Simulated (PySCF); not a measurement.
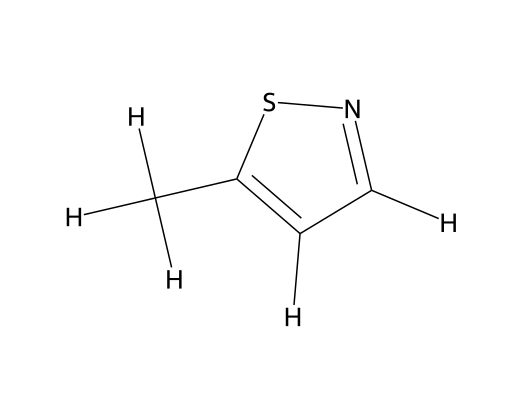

Write the SMILES.

Answer. Cc1ccns1

What is the molecular formula?

Answer. C4H5NS.

More results for the same structure follow; atom numbers are the same in all pictures, views and colours differ. The geometry was computed by an optimisation with PBE0-D3(BJ)/def2-SVP. No frequency run is at hand to confirm it as a minimum.

### Geometry

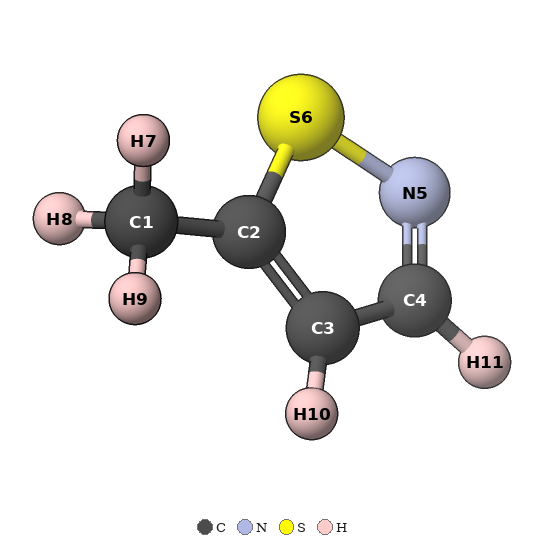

No frequency run is at hand to confirm it as a minimum.

How are the neighbours of atom 2 arranged?

Answer. C2 has 3 neighbours (C1 at 1.49, C3 at 1.38, S6 at 1.72 Å); the arrangement is trigonal planar.

Describe the coordination of atom 3.

Answer. C3 has 3 neighbours (C2 at 1.38, C4 at 1.42, H10 at 1.09 Å); the arrangement is trigonal planar.

How are the neighbours of atom 5 arranged?

Answer. N5 has 2 neighbours (C4 at 1.31, S6 at 1.66 Å); the arrangement is bent.

How are the neighbours of atom 6 arranged?

Answer. S6 has 2 neighbours (C2 at 1.72, N5 at 1.66 Å); the arrangement is bent.

What is the dihedral angle S6–C2–C3–C4?

Answer. 0° in size, that is syn (eclipsed).

### Dipole moment

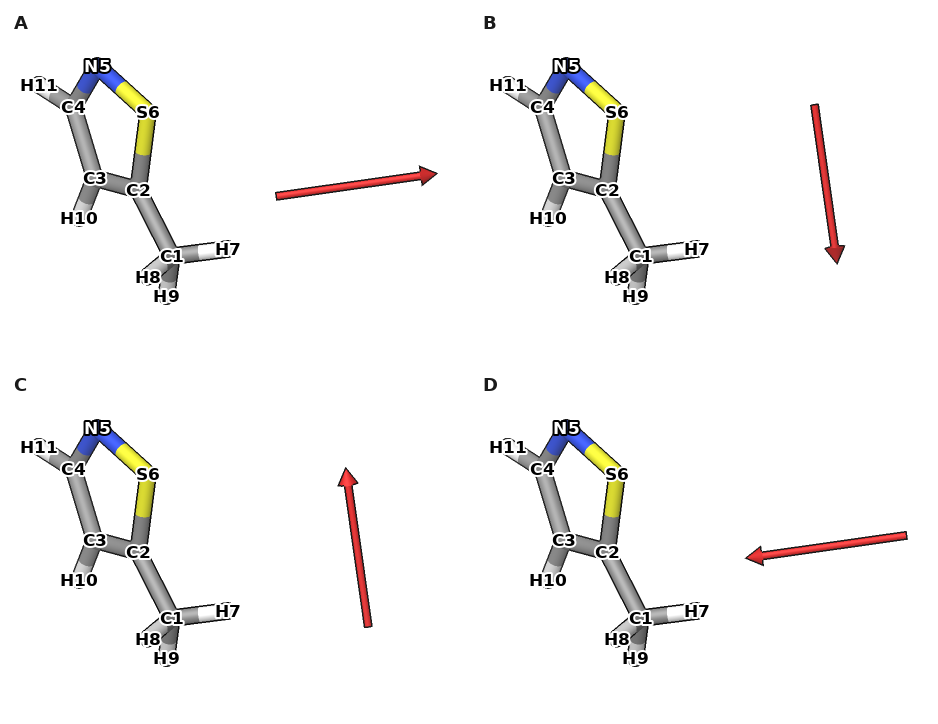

The same molecule four times, each with an arrow. No frequency run is at hand to confirm it as a minimum. Properties computed with KT3/pcSseg-2, gas phase (PySCF 2.14.0).

Which arrow points along the dipole moment, from the negative to the positive end?

Answer. B. The dipole moment is 2.88 D; it points from the side of N5 to the side of H9 (the outermost atoms at the two ends).

### NMR shielding

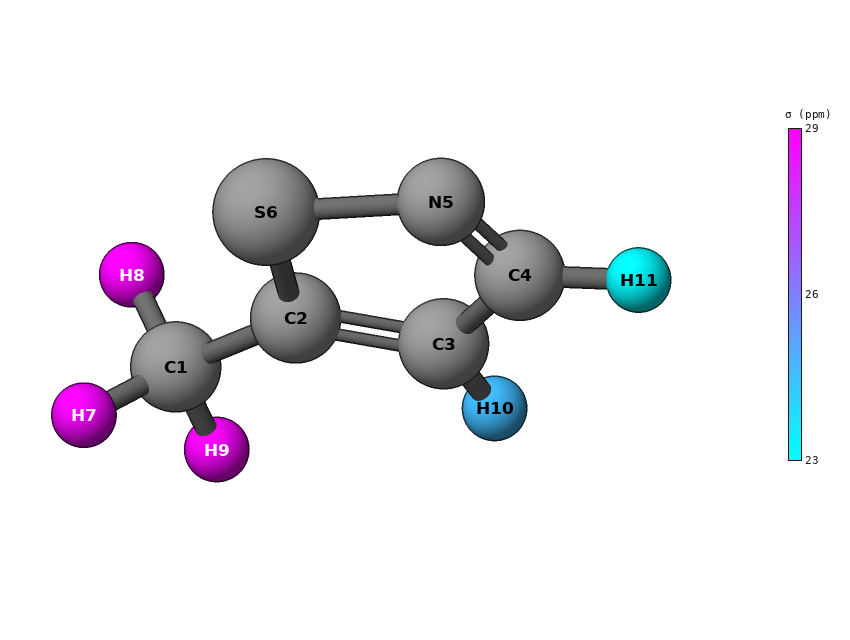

Atoms are coloured by their isotropic NMR shieldings (H only, the others grey). No frequency run is at hand to confirm it as a minimum. Method: GIAO PBE0/def2-TZVP NMR shielding, non-relativistic, gas phase (PySCF 2.14.0).

Give the isotropic NMR shieldings of the H atoms atom by atom.

```csv
atom,σ (ppm)
H7,28.83
H8,28.91
H9,28.87
H10,24.56
H11,23.15
```

### Ring current

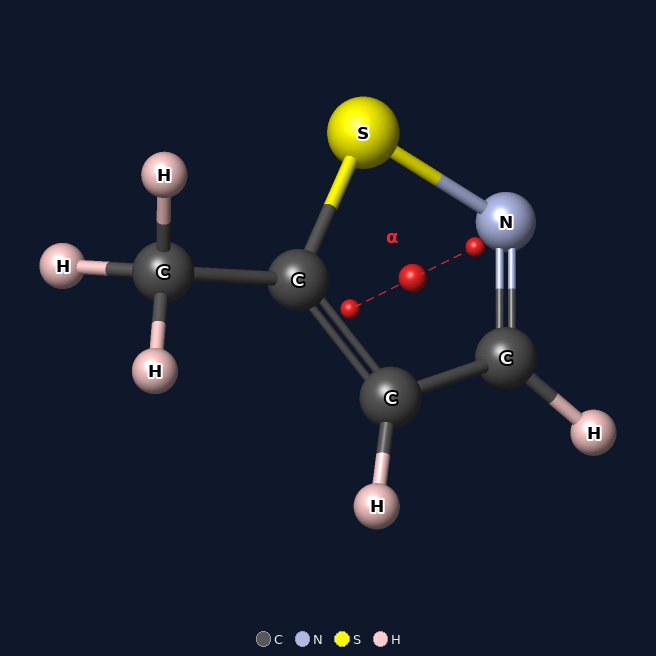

The small points mark where nucleus-independent chemical shifts (NICS) were computed: at the centre of each lettered ring and 1 Å above and below it. No frequency run is at hand to confirm it as a minimum. Properties computed with GIAO mPW1PW91/pcSseg-2 NMR shielding, non-relativistic, gas phase (PySCF 2.14.0).

Give NICS(0), NICS(1) and the out-of-plane component NICS(1)zz for each ring (means of the two sides).

```
ring  members  NICS(0)  NICS(1)  NICS(1)zz
   α     C3NS    −11.9    −10.0      −27.9
```

Values in ppm.

What do the values say about the ring currents?

Answer. Ring α: diatropic, as in an aromatic ring. NICS is one index among several.

Wall time of the runs with 11 atoms in the input: PBE0/def2-TZVP NMR shielding, 23 s; PBE0-D3(BJ)/def2-SVP geometry optimisation, 33 s; mPW1PW91/pcSseg-2 NMR shielding, 37 s; KT3/pcSseg-2 NMR shielding, 53 s. They ran on one thread (processor not recorded). This isn't a like-for-like benchmark.
